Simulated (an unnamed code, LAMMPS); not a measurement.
# Ionic liquid MMIM+ dicyanamide with Li salt at 350 K (69 atoms): cost and accuracy of settings, part 3 of 4

Aim: see how far forces, energy, pressure and gap of ionic liquid MMIM+ dicyanamide with Li salt at 350 K (69 atoms) move when the settings change, and what each change costs. A setting counts as converged where the r.m.s. difference of forces stays under 1 % of the r.m.s. force.

unnamed code; Kohn-Sham DFT, PBE+D4, PAW (set soft_2), plane waves.

The cell: 23 C, 18 N, 27 H and 1 Li. The network of contacts between molecules at the start is that of the classical potential that made the cell. The density was typed from a rule of thumb and may lie off the real one at this temperature. Sampling is at Γ alone, for a cell whose shortest periodic width is 9 Å.

So far. Step 5 (Cutoff 250 eV): Forces differ from the reference by 291 meV/Å r.m.s., 20 % of their size, far over a tolerance of 1 %; the energy by +466 meV/atom, the pressure by +2.4 GPa and the gap by +0.026 eV. The setting is coarser than the default on purpose. Step 6 (Functional PBE0+D4): Forces differ from the reference by 442 meV/Å r.m.s., 31 % of their size; the pressure by -3.2 GPa and the gap by +2.2 eV.

## Step 7: Own harder PAW set (870 eV)

The potentials are swapped, which tests an error that a higher cutoff doesn't remove. Both sets freeze the same number of core electrons. Besides, the cutoff goes from 420 to 870 eV.

This step: Kohn-Sham DFT, PBE+D4, PAW (dft set), plane waves (unnamed code).

input.yaml

```yaml
crystal:
  lattice:
    - [9.21435, 0.0, 0.0]
    - [0.0, 9.21435, 0.0]
    - [0.0, 0.0, 9.21435]
  atoms:
    [... the 69 atom lines of step 3 ...]
kpoints:
  mp_grid: { grid: [1, 1, 1] }
hamiltonian:
  xc: pbe
  dispersion: d4
  pseudopotentials: { kind: paw, source: dft }
scf:
  occupations: { method: fixed }
output:
  forces: true
  stress: true
  populations: true
  dos:
    method: { smearing: { sigma: 0.08 } }
    de: 0.1
    projected: { site_lists: { C: [C], H: [H], Li: [Li], "N": ["N"] } }
  eigenvalues: true
```

Run with:

```sh
> dft run input.yaml --threads 4 --pin off --max-ram 8192MiB --backend cpu --events-out ev --progress --plain --runs-dir out
```

Numbers of over 12 decimals in the logs are rounded to 6 here.

Log:

```text
[...]
Crystal: 69 atoms, lattice volume = 782.337 Å³
Basis set: ecut = 870 eV, 45769 PW (Γ), exchange–correlation on 180×180×180 points (8 copies of the dense FFT grid, shifted against one another)
Bands: 175, of which v1, the nominal top of the filled ones, is band 106 counted from 1 (105 counted from 0)
Symmetry: 1 space group operations
[...]
k-points: 1
[...]
SCF iter   1: F=—  HF=-13348.393212 eV  |F-HF|=—  |Δ(HF+E_count)|=         —  Δρ=1.17e-1  dr2=1.01e2  ethr=3.10e-3  ⟨swp⟩=6.0  Hψ=749  notcnv=0  defer=67
[...]
SCF iter  13: F=—  HF=-13312.623577 eV  |F-HF|=—  |Δ(HF+E_count)|=   4.94e-7  Δρ=4.33e-6  dr2=1.73e-7  ethr=4.72e-11  ⟨swp⟩=19.0  Hψ=1622  notcnv=0
SCF iter  14: F=-13312.623577 eV  HF=-13312.623577 eV  |F-HF|=2.10e-9  |Δ(HF+E_count)|=   2.15e-8  Δρ=1.74e-6  dr2=2.51e-8  ethr=4.72e-11  ⟨swp⟩=6.0  Hψ=612  notcnv=0
SCF 1 converged in 14 iterations: F = -13312.623577 eV  dr2 = 2.51e-8
[...]
SCF converged after 14 iterations
Free energy (F): -13312.623577 eV
[...]
Internal energy: -13312.623577 eV  (E = F + TS)
E sigma→0 (E₀):  -13312.623577 eV
Fermi energy:    0.790853 eV
[...]
Σ components = -13312.623577   (vs F -13312.623577, Δ=0.00e0)
--- Forces (eV/Å), atoms counted from 1 ---
  atom   1  C      0.75711893    -1.70646009     0.24321250
  atom   2  N     -1.19426207     0.58035521     1.63467124
  atom   3  C      1.23823825     1.19704178     0.65830725
  atom   4  C      1.37606770    -0.95992589    -2.40775195
[...]
atom  69  Li    -0.18608330     0.03370737     0.04125572
  max |Σ_I F_I| component: 2.88e-5 eV/Å
--- Stress (GPa, compression-positive) ---
       -3.205200       1.080990      -0.151277
        1.080990      -1.438226      -0.124429
       -0.151277      -0.124429      -4.534630
  P = ⅓ Tr σ = -3.0594 GPa (-30.594 kbar)
--- Band table (eV) ---
[...]
--- Löwdin populations: 69 sites ---
  site symbol       q [e]
     0      C      4.2941
     1      N      4.9978
     2      C      4.0134
[...]
68     Li      2.2632
  spilling = 0.013284 (of n_electrons = 212.000000)
```

Elapsed: 15 s, on 4 threads of Arm Neoverse V2, shared host; peak memory 1.8 GiB.

Keys that differ from the reference: hamiltonian.pseudopotentials.kind = "paw" and hamiltonian.pseudopotentials.source = "dft".

Forces differ from the reference by 8.3 meV/Å r.m.s., 0.58 % of their size. It took 15 s and 14 cycles; the reference's time can't be set against it, since the two runs asked for unlike analyses.

## Step 8: Cost against change

Each row is set against the plane-wave reference (Kohn-Sham DFT, PBE+D4, PAW (set soft_2), plane waves; r.m.s. force component 1.44 eV/Å). Energies are set beside the reference only for runs with its functional, potentials and electron count. The program adds a Pulay correction for the finite basis to its stress, so pressure follows the cutoff otherwise than in a code without one. Times are for 4 threads of Arm Neoverse V2, shared host. The reference's time includes ELF and grids, which some other runs skip.

| run | Δ force, r.m.s. (meV/Å) | share of r.m.s. force (%) | Δ energy (meV/atom) | Δ pressure (GPa) | Δ gap (eV) | cycles | time | host memory (GiB) |
| --- | --- | --- | --- | --- | --- | --- | --- | --- |
| reference | - | - | - | - | - | 11 | 5.7 s | 0.77 |
| functional HSE06+D4 | 431 | 30.0 | - | -3.12 | 1.40 | 21 | 48 s | 1.4 |
| cutoff 250 eV | 291 | 20.3 | 466 | 2.44 | 0.0265 | 12 | 3.6 s | 0.47 |
| functional PBE0+D4 | 442 | 30.8 | - | -3.22 | 2.17 | 19 | 47 s | 1.4 |
| own harder PAW set (870 eV) | 8.34 | 0.581 | - | -0.0142 | 0.002 | 14 | 15 s | 1.8 |

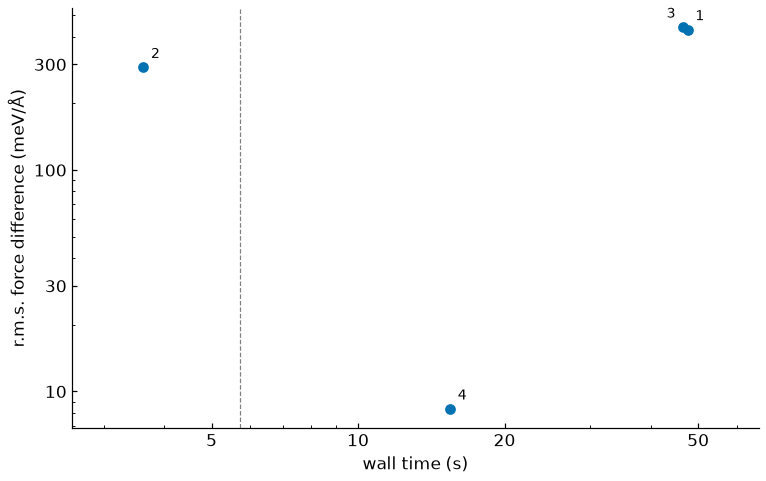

Force difference from the reference against wall time; the dashed line marks the reference's time. Points: 1 functional HSE06+D4; 2 cutoff 250 eV; 3 functional PBE0+D4; 4 own harder PAW set (870 eV).

## Step 9: What the reference run shows

With the settings judged, the reference run is read for its physics.

Neighbours are counted within 1.34 Å (H-C), 1.77 Å (C-C), 1.79 Å (C-N), 2.62 Å (C-Li), 2.52 Å (N-Li).

Length of the force by element and coordination:

| element | coordination | atoms | mean length of the force (eV/Å) | spread | least | most |
| --- | --- | --- | --- | --- | --- | --- |
| C | all | 23 | 2.96 | 1.85 | 0.437 | 7.36 |
| C | 2 | 7 | 4.71 | 1.65 | 2.74 | 7.36 |
| C | 3 | 10 | 2.35 | 1.50 | 0.437 | 6.24 |
| C | 4 | 6 | 1.94 | 0.972 | 0.826 | 3.80 |
| H | all | 27 | 0.935 | 0.563 | 0.226 | 2.11 |
| Li | all | 1 | 0.194 | 0 | 0.194 | 0.194 |
| N | all | 18 | 2.17 | 1.27 | 0.869 | 4.84 |
| N | 1 | 4 | 1.25 | 0.431 | 0.869 | 1.96 |
| N | 2 | 8 | 2.89 | 1.39 | 1.03 | 4.84 |
| N | 3 | 6 | 1.84 | 0.878 | 0.912 | 3.50 |

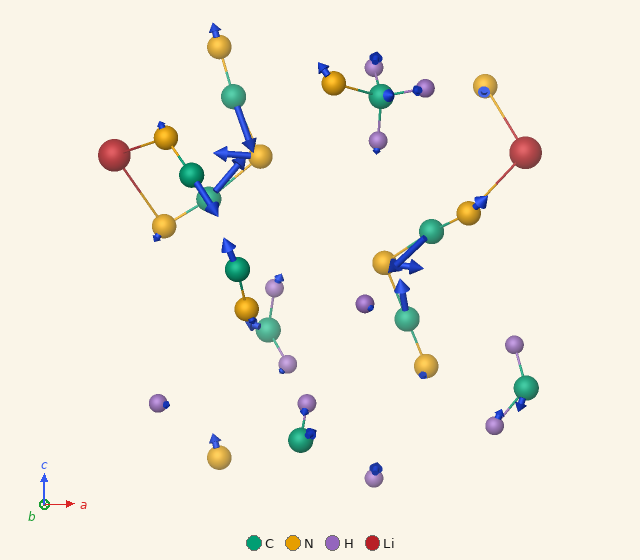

Forces as arrows; the longest in the cell is 7.36 eV/Å. Drawn is a slice 4 Å thick, seen along the normal of the ac plane. Bonds to atoms that aren't drawn are left out.

Intrinsic-atomic-orbital charges by element and coordination:

| element | coordination | atoms | mean charge (e) | spread | least | most |
| --- | --- | --- | --- | --- | --- | --- |
| C | all | 23 | -0.0595 | 0.244 | -0.426 | 0.256 |
| C | 2 | 7 | 0.213 | 0.0223 | 0.189 | 0.256 |
| C | 3 | 10 | -0.0405 | 0.105 | -0.129 | 0.204 |
| C | 4 | 6 | -0.409 | 0.0092 | -0.426 | -0.396 |
| H | all | 27 | 0.215 | 0.0194 | 0.172 | 0.247 |
| Li | all | 1 | 0.726 | 0 | 0.726 | 0.726 |
| N | all | 18 | -0.287 | 0.207 | -0.482 | 0.0161 |
| N | 1 | 4 | -0.410 | 9.0e-4 | -0.411 | -0.409 |
| N | 2 | 8 | -0.445 | 0.0254 | -0.482 | -0.413 |
| N | 3 | 6 | 0.0045 | 0.0102 | -0.0105 | 0.0161 |

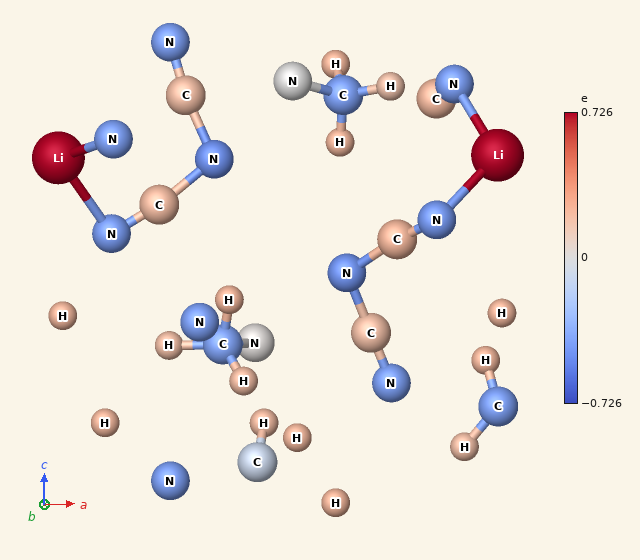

Atoms coloured by intrinsic-atomic-orbital charge. Drawn is a slice 5 Å thick, seen along the normal of the ac plane. Bonds to atoms that aren't drawn are left out.

Density of states as counts of states in windows of 1 eV (from the Fermi level), total and the larger projections:

| from (eV) | to (eV) | total | C p | N p | H s | C s | N s |
| --- | --- | --- | --- | --- | --- | --- | --- |
| -14 | -13 | 0.0 | 0.0 | 0.0 | 0.0 | 0.0 | 0.0 |
| -13 | -12 | 6.0 | 0.4 | 1.3 | 1.4 | 2.5 | 0.2 |
| -12 | -11 | 6.0 | 1.9 | 2.0 | 0.8 | 1.0 | 0.2 |
| -11 | -10 | 6.0 | 2.4 | 0.6 | 1.2 | 1.4 | 0.3 |
| -10 | -9 | 6.8 | 2.7 | 1.6 | 1.2 | 1.0 | 0.2 |
| -9 | -8 | 7.8 | 2.8 | 3.1 | 0.5 | 1.1 | 0.2 |
| -8 | -7 | 17.0 | 7.9 | 4.8 | 2.9 | 0.9 | 0.2 |
| -7 | -6 | 17.8 | 9.3 | 4.1 | 3.8 | 0.3 | 0.1 |
| -6 | -5 | 14.0 | 7.7 | 2.3 | 3.5 | 0.1 | 0.3 |
| -5 | -4 | 23.2 | 9.6 | 8.8 | 2.2 | 0.3 | 1.9 |
| -4 | -3 | 19.6 | 4.9 | 11.2 | 0.2 | 0.3 | 2.8 |
| -3 | -2 | 18.9 | 7.7 | 9.4 | 0.9 | 0.1 | 0.5 |
| -2 | -1 | 10.8 | 3.5 | 6.0 | 0.1 | 0.2 | 0.9 |
| -1 | 0 | 6.5 | 0.1 | 6.3 | 0.0 | 0.0 | 0.0 |
| 0 | 1 | 1.5 | 0.0 | 1.5 | 0.0 | 0.0 | 0.0 |
| 1 | 2 | 0.0 | 0.0 | 0.0 | 0.0 | 0.0 | 0.0 |
| 2 | 3 | 4.1 | 2.2 | 1.4 | 0.3 | 0.0 | 0.0 |
| 3 | 4 | 9.8 | 5.5 | 1.6 | 0.7 | 0.5 | 0.2 |
| 4 | 5 | 14.9 | 5.7 | 4.5 | 1.1 | 1.2 | 0.6 |

The curve was stored every 0.10 eV, coarse against its broadening of 0.08 eV, so these counts are rough.

With fixed occupations the program's Fermi level is the highest filled level; weight inside the gap is the broadening of levels at its edges.

Between -26 and -14 eV lie 48 more states.

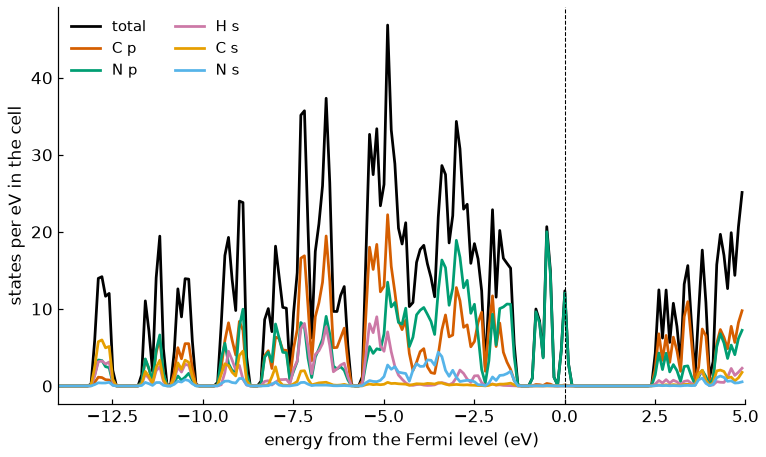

Total and projected density of states, with the broadening of the input.

The levels nearest the highest filled one (over half full), pooled over k-points and spins:

| level less the highest filled one (eV) | occupation |
| --- | --- |
| -1.60 | 2 |
| -1.47 | 2 |
| -0.748 | 2 |
| -0.478 | 2 |
| -0.434 | 2 |
| 0 | 2 |
| 2.60 | 0 |
| 2.82 | 0 |
| 3.05 | 0 |
| 3.33 | 0 |
| 3.45 | 0 |
| 3.76 | 0 |

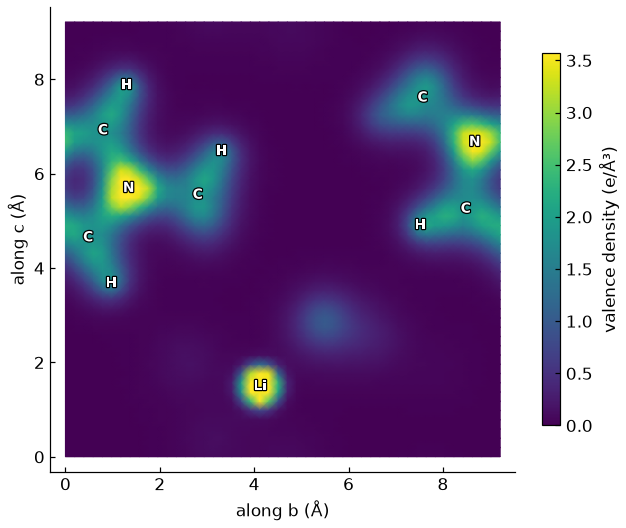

Valence density in the bc plane at fractional x = 0.955, with atoms of C and N and H and Li within 0.2 Å of it. It is the smooth field of the valence electrons, not physical close to the nuclei. The map starts off the cell's origin, so that atoms lie inside it.

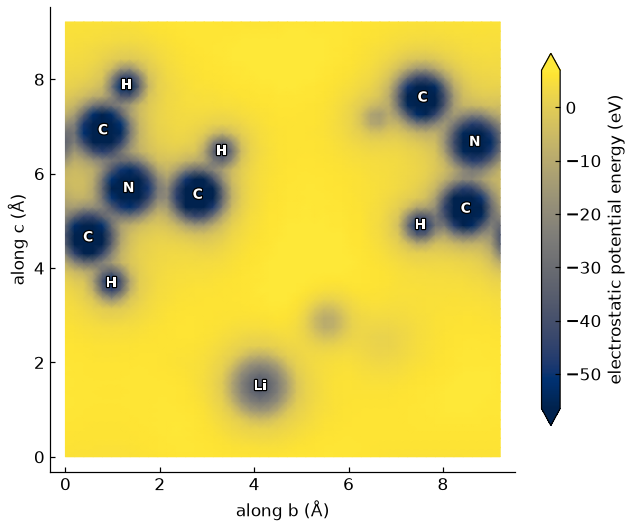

Electrostatic potential energy in the bc plane at fractional x = 0.955, with atoms of C and N and H and Li within 0.2 Å of it. With pseudopotentials it is smooth inside the atoms' cores, unlike the true potential. The map starts off the cell's origin, so that atoms lie inside it.

Mean intrinsic-atomic-orbital charges: C -0.06, H +0.22, Li +0.73, N -0.29 e. The largest share in the top eV of filled states is N p (98 % of the projected weight), and in the lowest eV of empty states C p (65 % of the projected weight).

## Step 10: Distances and neighbours

These statistics describe the geometry on which the runs were made.

Density 1.19 g/cm³, 11.34 Å³ an atom.

Pair distribution functions g(r), in bins of 0.2 Å:

| r (Å) | total | H-H | H-C | H-N | H-Li | C-C | C-N |
| --- | --- | --- | --- | --- | --- | --- | --- |
| 1.00 | 1.96 | 0.00 | 7.50 | 0.00 | 0.00 | 0.00 | 0.00 |
| 1.20 | 1.78 | 0.00 | 3.92 | 0.00 | 0.00 | 0.00 | 4.36 |
| 1.40 | 1.85 | 0.00 | 0.00 | 0.00 | 0.00 | 1.83 | 9.50 |
| 1.60 | 0.10 | 0.30 | 0.00 | 0.00 | 0.00 | 0.00 | 0.32 |
| 1.80 | 0.66 | 4.30 | 0.00 | 0.00 | 0.00 | 0.00 | 0.00 |
| 2.00 | 0.44 | 0.43 | 0.00 | 1.68 | 0.00 | 0.00 | 0.00 |
| 2.20 | 1.23 | 0.70 | 0.41 | 2.61 | 0.00 | 1.38 | 0.91 |
| 2.40 | 0.50 | 0.75 | 0.44 | 0.33 | 0.00 | 1.85 | 0.00 |
| 2.60 | 0.76 | 0.39 | 0.58 | 1.13 | 0.00 | 1.27 | 0.00 |
| 2.80 | 0.92 | 1.21 | 1.88 | 0.97 | 0.00 | 0.00 | 0.00 |
| 3.00 | 0.86 | 1.33 | 1.16 | 1.20 | 0.00 | 0.00 | 0.50 |
| 3.20 | 0.98 | 0.42 | 1.42 | 1.25 | 1.15 | 0.69 | 1.00 |
| 3.40 | 1.27 | 1.10 | 1.63 | 1.02 | 1.97 | 1.02 | 1.37 |
| 3.60 | 1.07 | 0.92 | 0.89 | 0.89 | 0.00 | 1.27 | 1.46 |
| 3.80 | 0.97 | 1.01 | 0.79 | 1.15 | 0.79 | 0.99 | 1.19 |
| 4.00 | 1.10 | 1.23 | 1.00 | 1.12 | 2.19 | 1.47 | 0.84 |
| 4.20 | 1.08 | 0.68 | 1.27 | 1.21 | 0.00 | 1.39 | 0.86 |
| 4.40 | 0.98 | 0.93 | 1.09 | 0.86 | 2.41 | 0.67 | 1.04 |

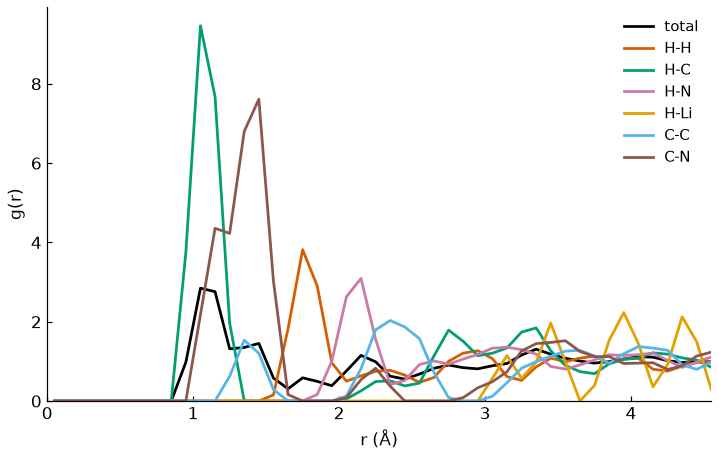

Pair distribution functions, lightly smoothed.

[end of part 3 of 4]

[Logs are printed without paths, hosts, clocks, repeated set-up lines and the standing remarks that a program may print on its own settings, such as how far it seeks lower states.]

[Hosts, paths, dates, database ids (printed as entryN), source tags and the programs' standing remarks are cut or masked in the printed files.]
